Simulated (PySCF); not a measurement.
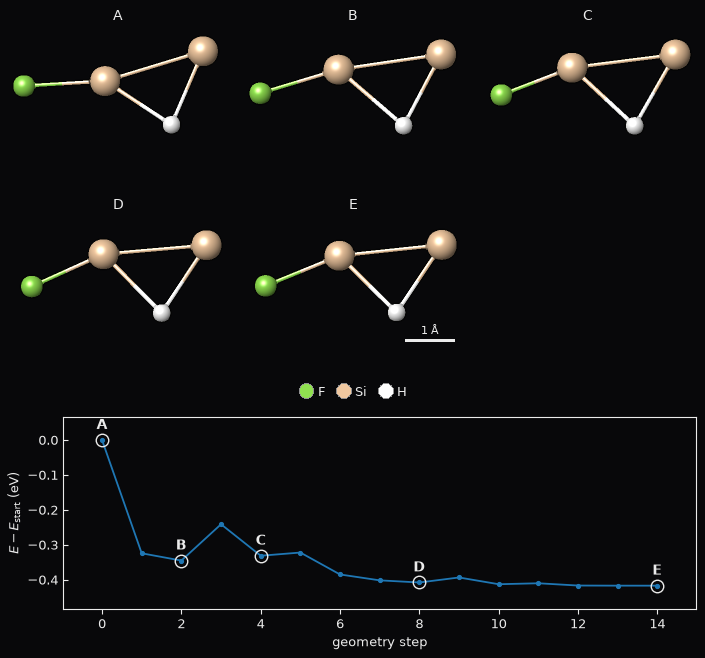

Frames of a relaxation of Si₂HF, marked on the history of the run. The picture is a ball-and-stick view, seen at a tilt.

These are results of RKS PBE-D4/def2-SVP, density fitting (PySCF 2.14.0), not measurements. 

Question: Describe the path.

Answer: The largest move after the best rigid fit is that of a Si atom, 0.35 Å. Largest moves by element: Si 0.35 Å, F 0.30 Å, H 0.21 Å. Among the contacts that change: F–Si 1.710 → 1.637 Å, H–Si 1.674 → 1.729 Å, Si–Si 2.104 → 2.128 Å. Bond angles that change, for instance: F–Si–H 144.1° → 112.3°, F–Si–Si 160.8° → 163.2°. After 14 geometry steps the energy has fallen by 0.417 eV. Cost: 38 s on 2 threads of Arm Neoverse V1, with other jobs on the host. From step 0 to 2: a Si atom moves most (0.31 Å), energy −0.345 eV. From step 2 to 4: F and Si atoms move most (0.14 Å), energy +0.014 eV. From step 4 to 8: the H atom moves most (0.08 Å), energy −0.077 eV. From step 8 to 14: a Si atom moves most (0.09 Å), energy −0.009 eV.

| step | E − E(0), eV |
| --- | --- |
| 0 | 0.0000 |
| 1 | -0.3241 |
| 2 | -0.3450 |
| 3 | -0.2410 |
| 4 | -0.3311 |
| 5 | -0.3220 |
| 6 | -0.3848 |
| 7 | -0.4016 |
| 8 | -0.4077 |
| 9 | -0.3934 |
| 10 | -0.4127 |
| 11 | -0.4100 |
| 12 | -0.4164 |
| 13 | -0.4168 |
| 14 | -0.4168 |
